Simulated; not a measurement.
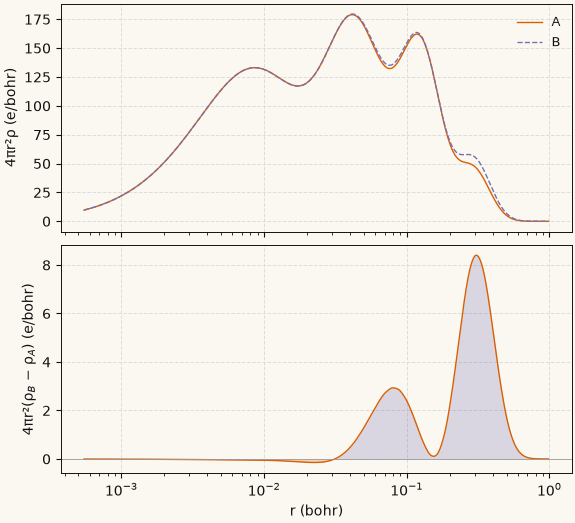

Two charge states of uranium were computed: U⁵³⁺ in [Kr] 4d3 (high spin); U⁵⁵⁺ in [Kr] 4d1 (high spin). Method: scalar-relativistic Kohn-Sham, r2SCAN, spin-polarised, spherical densities, finite nucleus; computed with the in-house radial solver.

The plot shows both radial densities and the radial density of run B less that of run A; on the logarithmic r axis, areas aren't charges.

**Which run is A and which is B? Where does the charge move?**

A is U⁵⁵⁺ in [Kr] 4d1 (high spin); B is U⁵³⁺ in [Kr] 4d3 (high spin). B holds 2.0 electrons more than A where the difference is positive (most at r = 0.31 bohr) and hardly less anywhere, a net change of +2. The energy of B less that of A is −6322 eV.

Timing: two timed runs behind this took 0.2 s of wall time each, on one thread (processor not recorded).
